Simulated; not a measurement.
# Computing U for Ru in LiRuS2 in the alpha-NaFeO2 structure, part 3 of 3

Aim: see how the computed U of Ru in LiRuS2 in the alpha-NaFeO2 structure follows the conditions that the steps change.

functionals named at each step; plane waves, U on orthogonalised atomic orbitals unless named otherwise, collinear spin, no spin–orbit coupling.

So far, computed U (eV): step 3 (PBE, q-mesh 2×2×2, from U = 6 eV, PBE+U(LR)) 4.22; step 9 (PBE, q-mesh 2×2×2, from U = 1.5 eV, PBE+U(LR)) 4.09; step 11 (PBE, q-mesh 2×2×2, isotropic strain to volume × 0.92, PBE+U(LR)) 4.43; step 12 (PBE, q-mesh 2×2×2, from U = 3 eV, PBE+U(LR)) 4.15; step 13 (LDA, q-mesh 2×2×2, LDA+U(LR)) 4.41.

## Step 14: PBE, q-mesh 2×2×2, isotropic strain to volume × 1.04

Level of this step: PBE with U on Ru d by linear response, ortho-atomic projectors.

A change of volume alters both the overlap and the screening, so U need not stay put.

The cell differs from that of the last finished run.

The input, input.yaml:

```yaml
crystal:
  lattice:
    - [3.5512378266, 2.0503081143, 10.599188039]
    - [0.0, 2.0503081143, 10.599188039]
    - [1.7756189133, -1.0251540582, 10.599188039]
  atoms:
    - { symbol: Li, position: [0.0, 0.0, 0.0] }
    - { symbol: Li, position: [0.5, 0.0, 0.0] }
    - { symbol: Ru, position: [0.75, 0.5, 0.5], spin: 0.5 }
    - { symbol: Ru, position: [0.25, 0.5, 0.5], spin: -0.5 }
    - { symbol: S, position: [0.879202734, 0.241594532, 0.241594532] }
    - { symbol: S, position: [0.379202734, 0.241594532, 0.241594532] }
    - { symbol: S, position: [0.620797266, 0.758405468, 0.758405468] }
    - { symbol: S, position: [0.120797266, 0.758405468, 0.758405468] }
magnetization:
  spin_polarized: true
kpoints:
  mp_grid: { grid: [6, 6, 6] }
hamiltonian:
  xc: pbe
  hubbard:
    sites: [{ species: Ru, l: d, u_eff: linear-response }]
    projectors: ortho-atomic
    lr: { qmesh: [2, 2, 2] }
scf:
  occupations: { method: fermi_dirac, width: 0.05 }
output:
  eigenvalues: true
```

Started as:

```
> dft run input.yaml --threads 4 --pin off --max-ram 8192MiB --backend cpu --events-out ev --progress --plain --runs-dir out
```

Numbers of over 12 decimals in the logs are rounded to 6 here.

The log of the run:

```text
[...]
LR-U cycle 1: input U_eff = [0.000, 0.000] eV
Crystal: 8 atoms, lattice volume = 115.761 Å³
Basis set: ecut = 420 eV, 2243 PW (Γ)
Bands: 40, of which v1, the nominal top of the filled ones, is band 31 counted from 1 (30 counted from 0)
Symmetry: 12 space group operations
[...]
k-points: 32 of 216
[...]
Starting moments: Σ|m| = 1 μB on 2 of 8 sites
[...]
k-point 1 ↑: bands = [... 27 lower, 9.7690, 9.9644, 10.1165, 10.3811, 11.0996, 12.6775, 13.0524, 13.3058, ... 5 higher]
  k-point 2 ↑: bands = [... 27 lower, 9.3402, 9.4027, 9.8444, 9.8674, 10.5401, 13.0373, 13.1869, 13.4138, ... 5 higher]
  k-point 31 ↓: bands = [... 27 lower, 9.5943, 9.6549, 9.6549, 10.1851, 10.8749, 13.7254, 13.7254, 13.8784, ... 5 higher]
Occupation matrices written to <dir>
[key lines of the parts left out:]
SCF converged after 23 iterations
Magnetization: 0.0000 μB (31.0000 up, 31.0000 down)
Free energy (F): -15773.219292 eV
Fermi energy:    10.237663 eV
```

Elapsed: 8.7 min, on 4 threads of Arm Neoverse V1, shared host; peak memory 2 GiB.

Site by site:

```csv
site,electrons,χ₀ (1/eV),χ (1/eV),U (eV)
Ru3,7.223,-1.737,-0.2213,3.97
Ru4,7.223,-1.737,-0.2213,3.97
```

For Ru3 the on-site elements alone give 1/χ₀ − 1/χ = 3.94 eV, the inverses of the full matrices 3.96 eV, and the program reports 3.97 eV, after an interpolation towards a dense mesh that it makes on unshifted meshes and on single cells of several shells. The state, moments and gap printed next belong to the closing SCF at this U.

Read from the output:

```yaml
magnetization: 0 μB
final_state: antiferromagnetic
largest_moment: 0.35 μB
```

U on Ru is 3.97 eV here against 4.43 eV (-10 %) in the run that differs in the volume alone (PBE, q-mesh 2×2×2, isotropic strain to volume × 0.92), at 5.4 times its CPU time. The responses were measured on unlike states (chosen order against moments lost), so the shift is not from that alone.

## Step 15: PBE, q-mesh 2×2×2, 0.25 holes a magnetic atom

Added charge changes the screening, and the filling of the shell where it goes there.

input.yaml, the sections that differ from step 14:

```yaml
crystal:
  lattice:
    - [3.505112634, 2.023677722, 10.461520664]
    - [0.0, 2.023677722, 10.461520664]
    - [1.752556317, -1.011838862, 10.461520664]
  atoms:
    - { symbol: Li, position: [0.0, 0.0, 0.0] }
    - { symbol: Li, position: [0.5, 0.0, 0.0] }
    - { symbol: Ru, position: [0.75, 0.5, 0.5], spin: 0.5 }
    - { symbol: Ru, position: [0.25, 0.5, 0.5], spin: -0.5 }
    - { symbol: S, position: [0.879202734, 0.241594532, 0.241594532] }
    - { symbol: S, position: [0.379202734, 0.241594532, 0.241594532] }
    - { symbol: S, position: [0.620797266, 0.758405468, 0.758405468] }
    - { symbol: S, position: [0.120797266, 0.758405468, 0.758405468] }
total_charge: 0.5
scf:
  occupations: { method: fermi_dirac, width: 0.1 }
# magnetization, kpoints, hamiltonian, output: as in step 14
```

The log of the run:

```text
[...]
LR-U cycle 1: input U_eff = [0.000, 0.000] eV
Crystal: 8 atoms, lattice volume = 111.309 Å³
Basis set: ecut = 420 eV, 2165 PW (Γ), FFT grids on a1−a3, a2−a3, a3
Bands: 40, of which v1, the nominal top of the filled ones, is band 31 counted from 1 (30 counted from 0)
Symmetry: 12 space group operations
[...]
k-points: 32 of 216
[...]
k-point 1 ↑: bands = [... 27 lower, 10.3541, 10.5063, 10.6932, 10.9670, 13.1015, 13.2809, 13.7526, 13.8407, ... 5 higher]
  k-point 2 ↑: bands = [... 27 lower, 9.7847, 9.8245, 10.2666, 10.2838, 12.7150, 13.5318, 13.6276, 14.2026, ... 5 higher]
  k-point 67 ↓: bands = [... 27 lower, 10.3286, 10.3393, 10.3395, 10.5903, 13.1353, 14.3038, 14.3040, 14.6195, ... 5 higher]
Occupation matrices written to <dir>
[key lines of the parts left out:]
SCF converged after 2 iterations
Magnetization: -0.0000 μB (30.7500 up, 30.7500 down)
Free energy (F): -15778.260926 eV
Fermi energy:    10.923393 eV
```

Wall time 8.7 min (4 threads); peak memory 2.6 GiB.

Site by site:

```csv
site,electrons,χ₀ (1/eV),χ (1/eV),U (eV)
Ru3,7.172,-1.726,-0.2058,4.30
Ru4,7.172,-1.726,-0.2058,4.30
```

For Ru3 the on-site elements alone give 1/χ₀ − 1/χ = 4.28 eV, the inverses of the full matrices 4.27 eV, and the program reports 4.30 eV, after an interpolation towards a dense mesh that it makes on unshifted meshes and on single cells of several shells. The state, moments and gap printed next belong to the closing SCF at this U.

Numbers from this step:

| Property | Result |
| --- | --- |
| magnetization | 0 μB |
| final state | antiferromagnetic |
| largest moment | 0.795 μB |

U on Ru is 4.30 eV here against 4.38 eV (-2 %) in the run that differs in the filling alone (PBE, q-mesh 2×2×2, 0.25 electrons a magnetic atom), at 3.4 times its CPU time. The responses were measured on unlike states (chosen order against moments lost), so the shift is not from that alone.

The run warns that the state on which the response was measured is in doubt.

## Step 16: PBE, q-mesh 2×2×2, isotropic strain to volume × 0.96

A change of volume alters both the overlap and the screening, so U need not stay put.

The cell differs from that of the last finished run.

input.yaml, the sections that differ from step 15:

```yaml
crystal:
  lattice:
    - [3.4577404399, 1.996327373, 10.320131431]
    - [0.0, 1.996327373, 10.320131431]
    - [1.72887022, -0.9981636875, 10.320131431]
  atoms:
    - { symbol: Li, position: [0.0, 0.0, 0.0] }
    - { symbol: Li, position: [0.5, 0.0, 0.0] }
    - { symbol: Ru, position: [0.75, 0.5, 0.5], spin: 0.5 }
    - { symbol: Ru, position: [0.25, 0.5, 0.5], spin: -0.5 }
    - { symbol: S, position: [0.879202734, 0.241594532, 0.241594532] }
    - { symbol: S, position: [0.379202734, 0.241594532, 0.241594532] }
    - { symbol: S, position: [0.620797266, 0.758405468, 0.758405468] }
    - { symbol: S, position: [0.120797266, 0.758405468, 0.758405468] }
scf:
  occupations: { method: fermi_dirac, width: 0.05 }
# magnetization, kpoints, hamiltonian, output: as in step 15
# total_charge: removed
```

The log of the run:

```text
[...]
LR-U cycle 1: input U_eff = [0.000, 0.000] eV
Crystal: 8 atoms, lattice volume = 106.856 Å³
Basis set: ecut = 420 eV, 2075 PW (Γ), FFT grids on a1−a3, a2−a3, a3
Bands: 40, of which v1, the nominal top of the filled ones, is band 31 counted from 1 (30 counted from 0)
Symmetry: 12 space group operations
[...]
k-points: 32 of 216
[...]
k-point 1 ↑: bands = [... 27 lower, 11.0839, 11.2797, 11.4624, 11.7851, 12.4249, 14.0824, 14.5522, 14.7824, ... 5 higher]
  k-point 2 ↑: bands = [... 27 lower, 10.5745, 10.6713, 11.1216, 11.2323, 11.7584, 14.4798, 14.8020, 14.9894, ... 5 higher]
  k-point 31 ↓: bands = [... 27 lower, 10.9023, 10.9564, 10.9564, 11.6486, 12.1500, 15.2998, 15.2998, 15.4132, ... 5 higher]
Occupation matrices written to <dir>
[key lines of the parts left out:]
SCF converged after 23 iterations
Magnetization: 0.0000 μB (31.0000 up, 31.0000 down)
Free energy (F): -15771.944802 eV
Fermi energy:    11.553036 eV
```

It took 97 s on 4 threads; peak memory 1.3 GiB.

The response of each shell:

```csv
site,electrons,χ₀ (1/eV),χ (1/eV),U (eV)
Ru3,7.288,-1.513,-0.2035,4.27
Ru4,7.288,-1.513,-0.2035,4.27
```

For Ru3 the on-site elements alone give 1/χ₀ − 1/χ = 4.25 eV, the inverses of the full matrices 4.25 eV, and the program reports 4.27 eV, after an interpolation towards a dense mesh that it makes on unshifted meshes and on single cells of several shells. The state, moments and gap printed next belong to the closing SCF at this U.

Numbers from this step:

```
magnetization  : 0 μB
final state    : antiferromagnetic
largest moment : 0.254 μB
```

U on Ru is 4.27 eV here against 3.97 eV (+8 %) in the run that differs in the volume alone (PBE, q-mesh 2×2×2, isotropic strain to volume × 1.04), at 0.19 times its CPU time.

## Step 17: PBE, q-mesh 2×2×2, from U = 4.5 eV

The response is now measured on a state that already has a U. Where the value that comes out equals the one put in, U is self-consistent.

input.yaml: that of step 16 with these lines changed.

```diff
@@ -2,5 +2,5 @@
   lattice:
-    - [3.4577404399, 1.996327373, 10.320131431]
-    - [0.0, 1.996327373, 10.320131431]
-    - [1.72887022, -0.9981636875, 10.320131431]
+    - [3.505112634, 2.023677722, 10.461520664]
+    - [0.0, 2.023677722, 10.461520664]
+    - [1.752556317, -1.011838862, 10.461520664]
   atoms:
@@ -21,3 +21,3 @@
   hubbard:
-    sites: [{ species: Ru, l: d, u_eff: linear-response }]
+    sites: [{ species: Ru, l: d, u_eff: linear-response, starting_u: 4.5 }]
     projectors: ortho-atomic
```

The log of the run:

```text
[...]
LR-U cycle 1: input U_eff = [4.500, 4.500] eV
Crystal: 8 atoms, lattice volume = 111.309 Å³
Basis set: ecut = 420 eV, 2165 PW (Γ), FFT grids on a1−a3, a2−a3, a3
Bands: 40, of which v1, the nominal top of the filled ones, is band 31 counted from 1 (30 counted from 0)
Symmetry: 12 space group operations
[...]
k-points: 32 of 216
[...]
k-point 1 ↑: bands = [... 27 lower, 10.3921, 10.5899, 10.7531, 11.0463, 11.7243, 13.3620, 13.7800, 14.0249, ... 5 higher]
  k-point 2 ↑: bands = [... 27 lower, 9.9210, 9.9986, 10.4402, 10.5089, 11.1107, 13.7394, 13.9715, 14.1792, ... 5 higher]
  k-point 31 ↓: bands = [... 27 lower, 10.2201, 10.2784, 10.2784, 10.8760, 11.4786, 14.4891, 14.4891, 14.6225, ... 5 higher]
Occupation matrices written to <dir>
[key lines of the parts left out:]
SCF converged after 23 iterations
Magnetization: 0.0000 μB (31.0000 up, 31.0000 down)
Free energy (F): -15772.553723 eV
Fermi energy:    10.852837 eV
```

Run time: 98 s. Hardware: 4 threads; peak memory 1.3 GiB; 6.4 min of CPU time.

Site by site:

```csv
site,electrons,χ₀ (1/eV),χ (1/eV),U (eV)
Ru3,7.332,-0.8459,-0.1860,4.20
Ru4,7.332,-0.8459,-0.1860,4.20
```

For Ru3 the on-site elements alone give 1/χ₀ − 1/χ = 4.19 eV, the inverses of the full matrices 4.21 eV, and the program reports 4.20 eV, after an interpolation towards a dense mesh that it makes on unshifted meshes and on single cells of several shells. The state, moments and gap printed next belong to the closing SCF at this U.

This step gave:

| Property | Result |
| --- | --- |
| magnetization | 0 μB |
| final state | antiferromagnetic |
| largest moment | 0.301 μB |

U on Ru is 4.20 eV here against 4.15 eV (+1 %) in the run that differs in the starting U alone (PBE, q-mesh 2×2×2, from U = 3 eV), at 0.97 times its CPU time.

## Step 18: Side by side

```csv
run,k-mesh,state of the response,U(Ru) (eV),largest moment at that U (μB),CPU time
"PBE, q-mesh 2×2×2, from U = 6 eV",6×6×6,chosen order,4.22,0.30,6.5 min
"PBE, q-mesh 2×2×2, isotropic strain to volume × 1.08",6×6×6,chosen order,3.87,0.83,48 min
"PBE, q-mesh 2×2×2, no spin",6×6×6,spin switched off,4.38,-,3.4 min
"PBEsol, q-mesh 2×2×2",6×6×6,chosen order,4.23,0.28,7.2 min
"PBE, q-mesh 2×2×2, 0.25 electrons a magnetic atom",6×6×6,moments lost,4.38,0.00,10 min
"PBE, q-mesh 2×2×2, parallel moments",6×6×6,moments lost,4.38,0.28,8 min
"PBE, q-mesh 2×2×2, from U = 1.5 eV",6×6×6,chosen order,4.09,0.31,6.9 min
"PBE, q-mesh 2×2×2, isotropic strain to volume × 0.92",6×6×6,moments lost,4.43,0.20,6.3 min
"PBE, q-mesh 2×2×2, from U = 3 eV",6×6×6,chosen order,4.15,0.30,6.6 min
"LDA, q-mesh 2×2×2",6×6×6,moments lost,4.41,0.24,7.3 min
"PBE, q-mesh 2×2×2, isotropic strain to volume × 1.04",6×6×6,chosen order,3.97,0.35,34 min
"PBE, q-mesh 2×2×2, 0.25 holes a magnetic atom",6×6×6,chosen order,4.30,0.80,34 min
"PBE, q-mesh 2×2×2, isotropic strain to volume × 0.96",6×6×6,chosen order,4.27,0.25,6.3 min
"PBE, q-mesh 2×2×2, from U = 4.5 eV",6×6×6,chosen order,4.20,0.30,6.4 min
```

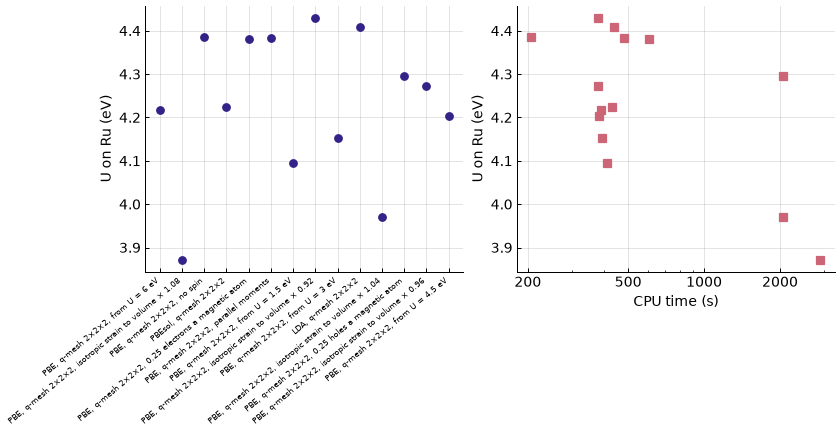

Computed U by run, and against cost.

## Step 19: Summary of results

* range of U(Ru) over these recipes: 3.87 to 4.43 eV

**Reading.** Linear response puts U for Ru in LiRuS2 in the alpha-NaFeO2 structure at 3.9 to 4.4 eV (PBE from U = 0, at changed volumes), and the recipes tried spread from 3.9 to 4.4 eV. U moves by -0.036 eV for each per cent of volume on average. U out against U in: 4.09 at 1.5, 4.15 at 3, 4.20 at 4.5 and 4.22 at 6 eV; the two meet near 4.2 eV. Runs that lost their moments belong to another state, which is part of the spread. The magnetic states on which the responses were measured: chosen order, spin switched off and moments lost; 3 starts finished among the 3 run to choose the order. Where spin is off, a magnetic state at the computed U was not tried and could lie lower. The cell was built from a prototype and relaxed; a distortion that needs a larger cell, or another structure that the compound may prefer, is not captured.

[Logs and program files are shortened in this print: banners, set-up blocks, solver, clock and traceback lines can be left out without a mark of their own.]

[Logs are printed without paths, hosts, clocks, repeated set-up lines and the standing remarks that a program may print on its own settings, such as how far it seeks lower states.]

[Hosts, paths, dates, database ids (printed as entryN), source tags and the programs' standing remarks are cut or masked in the printed files.]

[Where a cell is said to come from a database of computed structures, the database is the Materials Project.]
